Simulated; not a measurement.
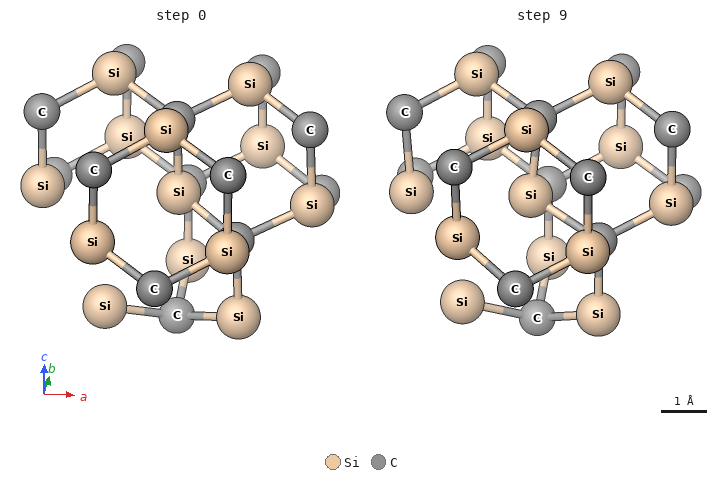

The structure of a defect cell of composition Si96C95 (cell charge −2) before (left) and after (right) a relaxation, at one scale.

The picture is a ball-and-stick view of the atoms within 4.2 Å of the atom that moves most (axes of the cell of the calculation (origin shifted)), seen from a free direction.

Computed with DFT, PBEsol, PAW, plane waves. Settings: plane-wave cutoff 420 eV; k-point mesh 1 × 1 × 1; mesh shifted by (0.25, 0.25, 0.25); collinear spin; atoms relaxed in a fixed cell; force threshold 0.03 eV/Å; at most 80 steps.

> Summarise the run.

After 9 geometry steps the energy has fallen by 3.643 eV per cell of the calculation. The largest force component goes from 1.9 to 0.0067 eV/Å. The atom that moves furthest is a Si atom (0.26 Å along [−3 −2 0]). Largest moves by element: Si 0.26 Å, C 0.08 Å. The cell stays as it was. Some distances before and after: Si–Si 3.128 → 2.678 Å, Si–Si 3.116 → 2.745 Å, Si–Si 3.090 → 2.768 Å, Si–Si 3.048 → 2.736 Å. Among the angles between lasting bonds that change: C–Si–C 112.4° → 101.0°, Si–C–Si 105.4° → 115.0°, Si–C–Si 113.5° → 104.3°.

Limits of the set-up: the cell is charged, on a uniform background, and energies carry no finite-size correction.

Cost: the PBEsol relaxation behind this (191 atoms in its input) took 20 s of wall time on one NVIDIA GB200 GPU, with 8 threads of Arm Neoverse V2. The command was `dft run in.yaml --threads 8 --pin off --max-ram 118750MiB --runs-dir r --events-out ev --progress --plain --backend cuda --devices 0, --max-vram 170GiB`. The host was shared, so the time is rough. The program was a development build.
